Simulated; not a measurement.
# Electron bands of 1T-BiSI monolayer

1T-BiSI monolayer, with a = 4.131 Å in the plane. These bands were calculated with the PBE functional (a plane-wave cutoff of 420 eV and 12 × 12 × 1 k-points). Zero is the top of the valence band.

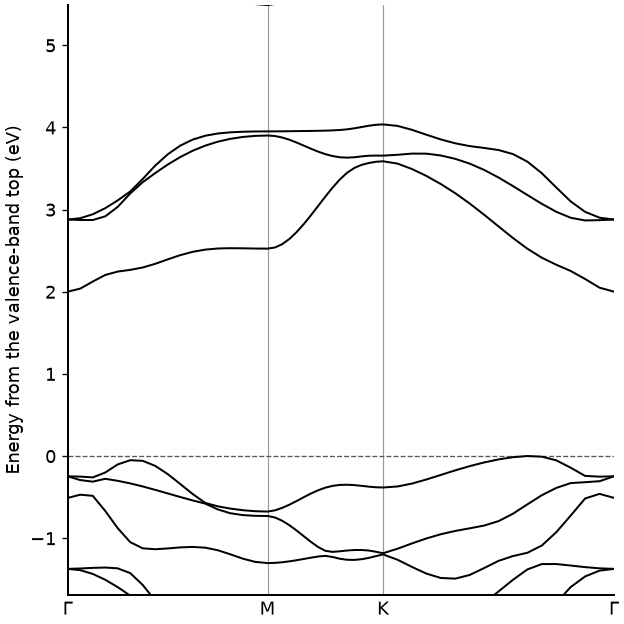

Along this path the valence-band top lies between Γ and K (about 38 % of the way from Γ) and the conduction-band bottom at Γ. The gap between them is 2.00 eV and indirect; the smallest vertical gap is 2.25 eV, at Γ. Gaps from PBE tend to fall short of measured ones, often by a third or more. Spin–orbit coupling is left out.

| point | highest filled (eV) | lowest empty (eV) | difference (eV) |
| --- | --- | --- | --- |
| Γ | −0.25 | 2.00 | 2.25 |
| M | −0.68 | 2.52 | 3.20 |
| K | −0.38 | 3.59 | 3.97 |

Measured cost: 17 s on 2 threads of Arm Neoverse V1, shared host (SCF, bands and DOS, PBE-D3(BJ), BiSI, 3 atoms, k-mesh 12×12×1, cutoff 420 eV).
